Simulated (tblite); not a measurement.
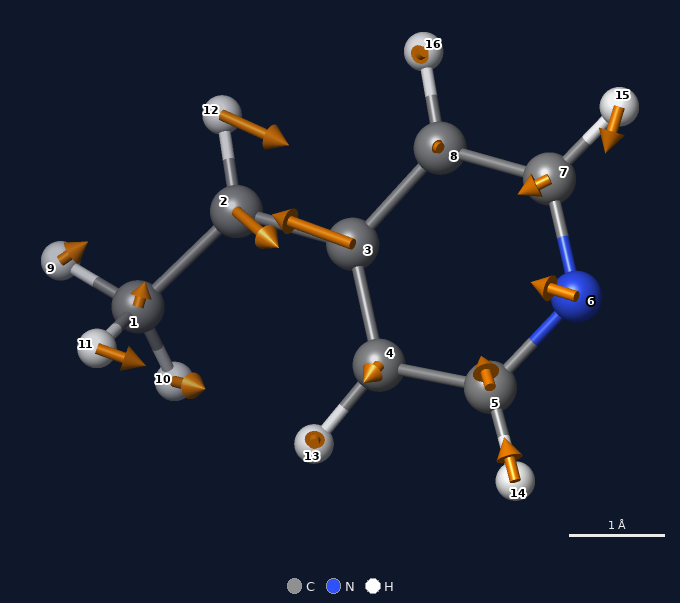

This is a relaxation of C7H8N (multiplicity 2). The starting structure is drawn; orange arrows show the displacements, magnified 20 times. The two geometries are superimposed by the best rigid fit.

A ball-and-stick model, seen at a tilt.

The calculation used GFN2-xTB geometry optimisation, gas phase (tblite). 

### What happened in the run?

C3 moves most after the best rigid fit: 0.053 Å. Largest moves by element: C 0.053 Å, H 0.044 Å, N 0.029 Å. Some distances before and after: C2–C3 1.480 → 1.390 Å, C3–C4 1.379 → 1.421 Å, C3–C8 1.401 → 1.422 Å, C5–N6 1.348 → 1.329 Å. Bond angles that change, for instance: C4–C3–C8 118.7° → 115.6°, H10–C1–H11 109.5° → 106.9°, C1–C2–C3 122.2° → 124.7°. The energy falls by 0.208 eV in 18 geometry steps. The run took 0.11 s on 1 thread of Arm Neoverse V1, on a shared host.
